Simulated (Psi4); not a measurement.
# Run report: SOF2, single-point calculation

System: SOF2.
Method: PBE/6-31G*, RKS (Psi4 1.11).

The geometry comes from this level: PBE0-D4/def2-TZVP.

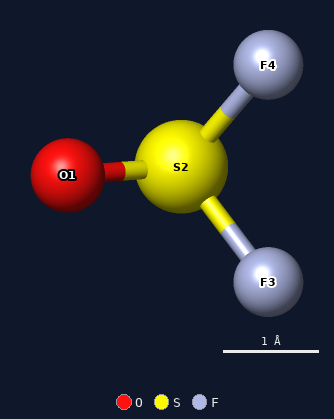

*The structure as given in the input (ball-and-stick view, seen on its broad side; atoms are numbered from 1 in the order of the input).*

Input file (job.py)
```python
import psi4

psi4.set_memory(1600000000)
psi4.set_num_threads(1)
psi4.set_output_file('run.log', False)

m = psi4.geometry("""
0 1
O      0.932400     0.066600    -1.017800
S     -0.151300    -0.426200    -0.245700
F     -1.124400     0.804200     0.000400
F      0.343300    -0.444600     1.263100
units angstrom
symmetry c1
""")

psi4.set_options({
    'basis': '6-31G*',
    'scf_type': 'df',
    'basis_guess': True,
})

E = psi4.energy("pbe", molecule=m)
print(f'pbe energy: {E:.10f} Eh')
for k, v in sorted(psi4.core.scalar_variables().items()):
    print(f'{k:45s} {v:18.10f}')
```

Hardware: 1 thread of AMD EPYC (Zen 3), 24 GiB of memory available, shared host.

Command:
```bash
python job.py
```

What the program printed
```
h
    h
    h

    -----------------------------------------------------------------------

    Memory:     1.5 GiB
    Threads:    1
                ecpint, einsums, f̶o̶r̶t̶e̶, gauxc, gcp, g̶d̶m̶a̶, geometric, g̶p̶u̶_̶d̶f̶c̶c̶,
                i̶n̶t̶e̶g̶r̶a̶t̶o̶r̶x̶x̶, i̶p̶i̶, libefp, m̶d̶i̶, m̶p̶2̶d̶, m̶r̶c̶c̶, ooo,
                o̶p̶e̶n̶f̶e̶r̶m̶i̶o̶n̶p̶s̶i̶4̶, pcmsolver, p̶s̶i̶4̶f̶o̶c̶k̶c̶i̶, p̶s̶i̶x̶a̶s̶,
                p̶y̶e̶i̶n̶s̶u̶m̶s̶, r̶e̶s̶p̶, s̶i̶m̶i̶n̶t̶, s̶n̶s̶m̶p̶2̶,
                v̶2̶r̶d̶m̶_̶c̶a̶s̶s̶c̶f̶

  //>>>>>>>>>>>>>>>>>>>>>>>>>>>>>>>>>>>//
  //       Guess SCF, 3-21g Basis      //
  //<<<<<<<<<<<<<<<<<<<<<<<<<<<<<<<<<<<//

   => Loading Basis Set <=

    Name: 3-21G
    Role: ORBITAL
    Keyword: BASIS

         ---------------------------------------------------------
                           SCF Castup computation
         ---------------------------------------------------------
                                   SCF
                              RKS Reference
                        1 Threads,   1525 MiB Core
         ---------------------------------------------------------

  ==> Geometry <==

    Molecular point group: c1
    Full point group: C1

    Geometry (in Angstrom), charge = 0, multiplicity = 1:

       Center              X                  Y                   Z               Mass
    ------------   -----------------  -----------------  -----------------  -----------------
         O            0.987811337382     0.133249103097    -1.016279829844    15.994914619570
         S           -0.095888662618    -0.359550896903    -0.244179829844    31.972071174400
         F           -1.068988662618     0.870849103097     0.001920170156    18.998403162730
         F            0.398711337382    -0.377950896903     1.264620170156    18.998403162730

  Running in c1 symmetry.

  Rotational constants: A =      0.28509  B =      0.27837  C =      0.16483 [cm^-1]
  Rotational constants: A =   8546.79326  B =   8345.33365  C =   4941.51750 [MHz]
  Nuclear repulsion =  193.929517133174812

  Charge       = 0
  Multiplicity = 1
  Electrons    = 42
  Nalpha       = 21
  Nbeta        = 21

  ==> Algorithm <==

  SCF Algorithm Type is DF.
  DIIS enabled.
  MOM disabled.
  Fractional occupation disabled.
  Guess Type is SAD.
  Energy threshold   = 1.00e-06
  Density threshold  = 1.00e-06
  Integral threshold = 1.00e-12

  ==> Primary Basis <==

  Basis Set: 3-21G
    Blend: 3-21G
    Number of shells: 22
    Number of basis functions: 40
    Number of Cartesian functions: 40
    Spherical Harmonics?: false
    Max angular momentum: 1

  ==> DFT Potential <==

   => LibXC <=

    Version 7.1.2

   => Composite Functional: PBE <=

    PBE GGA Exchange-Correlation Functional

    Deriv               =              1
    GGA                 =           TRUE
    Meta                =          FALSE

    Exchange Hybrid     =          FALSE
    MP2 Hybrid          =          FALSE

   => Exchange Functionals <=

    1.0000     XC_GGA_X_PBE

   => Correlation Functionals <=

    1.0000     XC_GGA_C_PBE

   => LibXC Density Thresholds  <==

    XC_GGA_C_PBE:  1.00E-12
    XC_GGA_X_PBE:  1.00E-15

   => Molecular Quadrature <=

    Radial Scheme          =       TREUTLER
    Pruning Scheme         =           NONE
    Nuclear Scheme         =       TREUTLER

    Blocking Scheme        =         OCTREE
    BS radius alpha        =              1
    Pruning alpha          =              1
    Radial Points          =             75
    Spherical Points       =            302
    Total Points           =          85820
    Total Blocks           =            700
    Max Points             =            255
    Max Functions          =             38
    Weights Tolerance      =       1.00E-15

   => Loading Basis Set <=

    Name: (3-21G AUX)
    Role: JKFIT
    Keyword: DF_BASIS_SCF

  ==> Integral Setup <==

  DFHelper Memory: AOs need 0.007 GiB; user supplied 1.045 GiB.
  SCF_SUBTYPE=INCORE selected. In-core MEM_DF algorithm will be used.
  Using in-core AOs.

  ==> MemDFJK: Density-Fitted J/K Matrices <==

    J tasked:                   Yes
    K tasked:                    No
    wK tasked:                   No
    Memory [MiB]:              1069
    Algorithm:                 Core
    Schwarz Cutoff:           1E-12
    Mask sparsity (%):       3.3750
    Fitting Condition:        1E-10

   => Auxiliary Basis Set <=

  Basis Set: (3-21G AUX)
    Blend: DEF2-UNIVERSAL-JKFIT
    Number of shells: 113
    Number of basis functions: 434
    Number of Cartesian functions: 434
    Spherical Harmonics?: false
    Max angular momentum: 4

  Cached 100.0% of DFT collocation blocks in 0.073 [GiB].

  Minimum eigenvalue in the overlap matrix is 5.2149852665E-02.
  Reciprocal condition number of the overlap matrix is 1.7326858347E-02.
    Using symmetric orthogonalization.

  ==> Pre-Iterations <==

  SCF Guess: Superposition of Atomic Densities via on-the-fly atomic UHF (no occupation information).

   -------------------------
    Irrep   Nso     Nmo
   -------------------------
     A         40      40
   -------------------------
    Total      40      40
   -------------------------

  ==> Iterations <==

                           Total Energy        Delta E     RMS |[F,P]|

   @DF-RKS iter SAD:  -669.22557569451840   -6.69226e+02   0.00000e+00
   @DF-RKS iter   1:  -668.81440667680181    4.11169e-01   1.88742e-02 DIIS/ADIIS
   @DF-RKS iter   2:  -666.18763387681827    2.62677e+00   5.82184e-02 DIIS/ADIIS
   @DF-RKS iter   3:  -668.91938709449767   -2.73175e+00   1.46363e-02 DIIS/ADIIS
   @DF-RKS iter   4:  -669.00868904363142   -8.93019e-02   6.13946e-03 DIIS/ADIIS
   @DF-RKS iter   5:  -669.03021809392055   -2.15291e-02   3.67755e-04 DIIS/ADIIS
   @DF-RKS iter   6:  -669.03030514212401   -8.70482e-05   2.04953e-04 DIIS/ADIIS
   @DF-RKS iter   7:  -669.03033196471813   -2.68226e-05   2.23138e-05 DIIS
   @DF-RKS iter   8:  -669.03033222557599   -2.60858e-07   7.05387e-06 DIIS
   @DF-RKS iter   9:  -669.03033224930903   -2.37330e-08   3.78181e-06 DIIS
   @DF-RKS iter  10:  -669.03033225899605   -9.68703e-09   7.84612e-08 DIIS
  Energy and wave function converged.

  ==> Post-Iterations <==

   Electrons on quadrature grid:
      Ntotal   =   42.0000466183 ; deviation = 4.662e-05

    Orbital Energies [Eh]
    ---------------------

    Doubly Occupied:

       1A    -87.649875     2A    -24.165340     3A    -24.164224
       4A    -18.698476     5A     -7.834576     6A     -5.864481
       7A     -5.862591     8A     -5.853468     9A     -1.196320
      10A     -1.114954    11A     -1.041023    12A     -0.636259
      13A     -0.514408    14A     -0.487749    15A     -0.440009
      16A     -0.375767    17A     -0.362068    18A     -0.351251
      19A     -0.327530    20A     -0.307366    21A     -0.261444

    Virtual:

      22A     -0.048393    23A     -0.007097    24A      0.073530
      25A      0.336509    26A      0.390446    27A      0.402098
      28A      0.458956    29A      1.355341    30A      1.362418
      31A      1.437209    32A      1.662912    33A      1.721583
      34A      1.801571    35A      1.811374    36A      1.874752
      37A      1.887153    38A      2.627937    39A      3.024888
      40A      3.636864

    Final Occupation by Irrep:
              A
    DOCC [    21 ]
    NA   [    21 ]
    NB   [    21 ]

  @DF-RKS Final Energy:  -669.03033225899605

   => Energetics <=

    Nuclear Repulsion Energy =            193.9295171331748122
    One-Electron Energy =               -1311.9935278444504547
    Two-Electron Energy =                 503.8185212507674464
    DFT Exchange-Correlation Energy =     -54.7848427984878725
    Empirical Dispersion Energy =           0.0000000000000000
    VV10 Nonlocal Energy =                  0.0000000000000000
    Total Energy =                       -669.0303322589960544

Computation Completed

  //>>>>>>>>>>>>>>>>>>>>>>>>>>>>>>>>>>>//
  //                PBE                //
  //<<<<<<<<<<<<<<<<<<<<<<<<<<<<<<<<<<<//

   => Loading Basis Set <=

    Name: 6-31G*
    Role: ORBITAL
    Keyword: BASIS

         ---------------------------------------------------------
                                   SCF
                              RKS Reference
                        1 Threads,   1525 MiB Core
         ---------------------------------------------------------

  ==> Geometry <==

    Molecular point group: c1
    Full point group: C1

    Geometry (in Angstrom), charge = 0, multiplicity = 1:

       Center              X                  Y                   Z               Mass
    ------------   -----------------  -----------------  -----------------  -----------------
         O            0.987811337382     0.133249103097    -1.016279829844    15.994914619570
         S           -0.095888662618    -0.359550896903    -0.244179829844    31.972071174400
         F           -1.068988662618     0.870849103097     0.001920170156    18.998403162730
         F            0.398711337382    -0.377950896903     1.264620170156    18.998403162730

  Running in c1 symmetry.

  Rotational constants: A =      0.28509  B =      0.27837  C =      0.16483 [cm^-1]
  Rotational constants: A =   8546.79326  B =   8345.33365  C =   4941.51750 [MHz]
  Nuclear repulsion =  193.929517133174812

  Charge       = 0
  Multiplicity = 1
  Electrons    = 42
  Nalpha       = 21
  Nbeta        = 21

  ==> Algorithm <==

  SCF Algorithm Type is DF.
  DIIS enabled.
  MOM disabled.
  Fractional occupation disabled.
  Guess Type is SAD.
  Energy threshold   = 1.00e-06
  Density threshold  = 1.00e-06
  Integral threshold = 1.00e-12

  ==> Primary Basis <==

  Basis Set: 6-31G*
    Blend: 6-31G*
    Number of shells: 26
    Number of basis functions: 64
    Number of Cartesian functions: 64
    Spherical Harmonics?: false
    Max angular momentum: 2

  ==> DFT Potential <==

   => LibXC <=

    Version 7.1.2

   => Composite Functional: PBE <=

    PBE GGA Exchange-Correlation Functional

    Deriv               =              1
    GGA                 =           TRUE
    Meta                =          FALSE

    Exchange Hybrid     =          FALSE
    MP2 Hybrid          =          FALSE

   => Exchange Functionals <=

    1.0000     XC_GGA_X_PBE

   => Correlation Functionals <=

    1.0000     XC_GGA_C_PBE

   => LibXC Density Thresholds  <==

    XC_GGA_C_PBE:  1.00E-12
    XC_GGA_X_PBE:  1.00E-15

   => Molecular Quadrature <=

    Radial Scheme          =       TREUTLER
    Pruning Scheme         =           NONE
    Nuclear Scheme         =       TREUTLER

    Blocking Scheme        =         OCTREE
    BS radius alpha        =              1
    Pruning alpha          =              1
    Radial Points          =             75
    Spherical Points       =            302
    Total Points           =          86341
    Total Blocks           =            701
    Max Points             =            256
    Max Functions          =             63
    Weights Tolerance      =       1.00E-15

   => Loading Basis Set <=

    Name: (6-31G* AUX)
    Role: JKFIT
    Keyword: DF_BASIS_SCF

  Computing basis projection from 3-21G to 6-31G*

  ==> Integral Setup <==

  DFHelper Memory: AOs need 0.013 GiB; user supplied 0.977 GiB.
  SCF_SUBTYPE=INCORE selected. In-core MEM_DF algorithm will be used.
  Using in-core AOs.

  ==> MemDFJK: Density-Fitted J/K Matrices <==

    J tasked:                   Yes
    K tasked:                    No
    wK tasked:                   No
    Memory [MiB]:              1000
    Algorithm:                 Core
    Schwarz Cutoff:           1E-12
    Mask sparsity (%):       0.2930
    Fitting Condition:        1E-10

   => Auxiliary Basis Set <=

  Basis Set: (6-31G* AUX)
    Blend: CC-PVDZ-JKFIT
    Number of shells: 108
    Number of basis functions: 373
    Number of Cartesian functions: 373
    Spherical Harmonics?: false
    Max angular momentum: 3

  Cached 100.0% of DFT collocation blocks in 0.140 [GiB].

  Minimum eigenvalue in the overlap matrix is 4.6671695786E-03.
  Reciprocal condition number of the overlap matrix is 8.6278614097E-04.
    Using symmetric orthogonalization.

  ==> Pre-Iterations <==

  SCF Guess: Orbitals guess was supplied from a previous computation.

   -------------------------
    Irrep   Nso     Nmo
   -------------------------
     A         64      64
   -------------------------
    Total      64      64
   -------------------------

  ==> Iterations <==

                           Total Energy        Delta E     RMS |[F,P]|

   @DF-RKS iter   0:  -672.27353016864652   -6.72274e+02   3.67585e-02
   @DF-RKS iter   1:  -672.56418832540999   -2.90658e-01   5.41234e-03 DIIS/ADIIS
   @DF-RKS iter   2:  -672.47998984902131    8.41985e-02   9.07287e-03 DIIS/ADIIS
   @DF-RKS iter   3:  -672.60498228905089   -1.24992e-01   2.09673e-03 DIIS/ADIIS
   @DF-RKS iter   4:  -672.60904547519522   -4.06319e-03   1.38552e-03 DIIS/ADIIS
   @DF-RKS iter   5:  -672.61198602669924   -2.94055e-03   1.65583e-04 DIIS/ADIIS
   @DF-RKS iter   6:  -672.61202447051755   -3.84438e-05   1.61080e-05 DIIS
   @DF-RKS iter   7:  -672.61202489345555   -4.22938e-07   3.72702e-06 DIIS
   @DF-RKS iter   8:  -672.61202492110579   -2.76502e-08   4.07299e-07 DIIS
  Energy and wave function converged.

  ==> Post-Iterations <==

   Electrons on quadrature grid:
      Ntotal   =   41.9999521725 ; deviation = -4.783e-05

    Orbital Energies [Eh]
    ---------------------

    Doubly Occupied:

       1A    -88.293931     2A    -24.317768     3A    -24.317755
       4A    -18.814503     5A     -7.877262     6A     -5.901598
       7A     -5.900852     8A     -5.891405     9A     -1.184230
      10A     -1.123380    11A     -1.009116    12A     -0.648702
      13A     -0.527165    14A     -0.490011    15A     -0.459608
      16A     -0.410339    17A     -0.396845    18A     -0.376057
      19A     -0.346088    20A     -0.324761    21A     -0.281189

    Virtual:

      22A     -0.061211    23A     -0.017081    24A      0.056522
      25A      0.226168    26A      0.276122    27A      0.276586
      28A      0.341329    29A      0.537637    30A      0.576024
      31A      0.624537    32A      0.745683    33A      0.783990
      34A      0.901051    35A      0.904161    36A      1.049341
      37A      1.081879    38A      1.085835    39A      1.112498
      40A      1.166827    41A      1.242458    42A      1.261442
      43A      1.269472    44A      1.450581    45A      1.659659
      46A      1.688795    47A      1.693978    48A      1.719518
      49A      1.731326    50A      1.738495    51A      1.771270
      52A      1.792871    53A      1.817147    54A      1.867679
      55A      1.940904    56A      2.060724    57A      2.099625
      58A      2.461087    59A      2.679849    60A      2.731369
      61A      3.540007    62A      3.757260    63A      3.880262
      64A      4.322024

    Final Occupation by Irrep:
              A
    DOCC [    21 ]
    NA   [    21 ]
    NB   [    21 ]

  @DF-RKS Final Energy:  -672.61202492110579

   => Energetics <=

    Nuclear Repulsion Energy =            193.9295171331748122
    One-Electron Energy =               -1316.3530472266670586
    Two-Electron Energy =                 504.6345202945801702
    DFT Exchange-Correlation Energy =     -54.8230151221937376
    Empirical Dispersion Energy =           0.0000000000000000
    VV10 Nonlocal Energy =                  0.0000000000000000
    Total Energy =                       -672.6120249211057853

Computation Completed

Properties will be evaluated at   0.000000,   0.000000,   0.000000 [a0]

Properties computed using the SCF density matrix

 Multipole Moments:

 ------------------------------------------------------------------------------------
     Multipole            Electronic (a.u.)      Nuclear  (a.u.)        Total (a.u.)
 ------------------------------------------------------------------------------------

 L = 1.  Multiply by 2.5417464519 to convert [e a0] to [Debye]
 Dipole X            :         -1.0476804            0.6345250           -0.4131554
 Dipole Y            :          0.0552439           -0.4738255           -0.4185816
 Dipole Z            :          1.2721842           -1.2061231            0.0660611
 Magnitude           :                                                    0.5918378

 ------------------------------------------------------------------------------------

	total time  =          4 seconds =       0.07 minutes
```

Standard output
```
pbe energy: -672.6120249211 Eh
CURRENT ENERGY                                   -672.6120249211
CURRENT REFERENCE ENERGY                         -672.6120249211
DD SOLVATION ENERGY                                 0.0000000000
DFT FUNCTIONAL TOTAL ENERGY                      -672.6120249211
DFT TOTAL ENERGY                                 -672.6120249211
DFT VV10 ENERGY                                     0.0000000000
DFT XC ENERGY                                     -54.8230151222
GRID ELECTRONS ALPHA                               20.9999760863
GRID ELECTRONS BETA                                20.9999760863
GRID ELECTRONS TOTAL                               41.9999521725
NUCLEAR REPULSION ENERGY                          193.9295171332
ONE-ELECTRON ENERGY                             -1316.3530472267
PCM POLARIZATION ENERGY                             0.0000000000
PE ENERGY                                           0.0000000000
SCF ITERATION ENERGY                             -672.6120249211
SCF ITERATIONS                                      8.0000000000
SCF TOTAL ENERGY                                 -672.6120249211
TWO-ELECTRON ENERGY                               504.6345202946
XC GRID RADIAL POINTS                              75.0000000000
XC GRID SPHERICAL POINTS                          302.0000000000
XC GRID TOTAL POINTS                            86341.0000000000
```

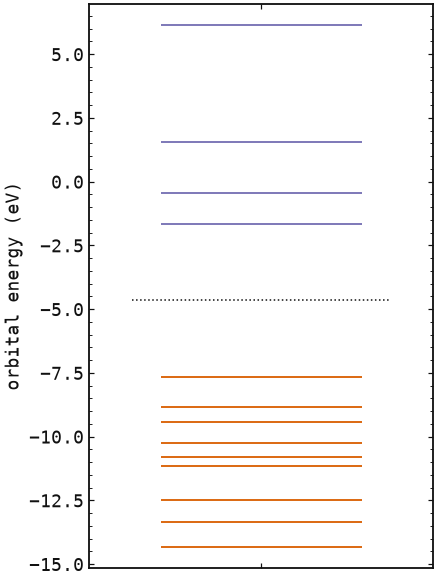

*Orbital energies near the frontier; the dotted line parts filled from empty levels, and levels within 0.02 eV of each other stand side by side.*

Highest filled −7.65 eV, lowest empty −1.67 eV, 5.98 eV apart.

Results in brief

- outcome: converged
- total energy: −672.612025 hartree
- basis functions: 64
- HOMO: −7.65 eV
- LUMO: −1.67 eV
- dipole moment: 1.50 D
- wall time: 5.1 s
- peak memory: 0.37 GiB
